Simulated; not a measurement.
# Pulling a contact apart: H₂, between Cu electrodes

Runs of H₂, between Cu electrodes, by PBE; each point is a run of its own. Both spins are treated alike. The vertical scale is logarithmic.

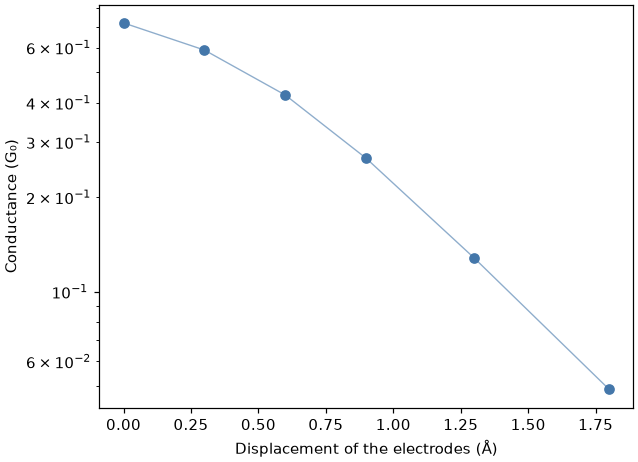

The conductance goes from 0.72 G₀ at 0.0 Å to 0.049 at 1.8 Å. Single conductances are uncertain: the largest of the program's own error estimates, for resonances and band edges, reaches 60 %, and others add to it. Displacements count from the starting structure.

```
Displacement of the electrodes (Å)  Conductance (G₀)
                                 0              0.72
                               0.3              0.59
                               0.6              0.42
                               0.9              0.27
                               1.3              0.13
                               1.8             0.049
```

Unless a measurement is named, the values are calculated.

Wall times in the study that this comes from, which may hold more runs than are used here (SCF and transmission, PBE, Cu31H, 64 atoms, k-mesh 4×4×1, cutoff 420 eV): 6 runs, 34 to 36 s each, on 1 × NVIDIA GB200 (shared by up to 2 runs) with 16 threads of Arm Neoverse V2, shared host.
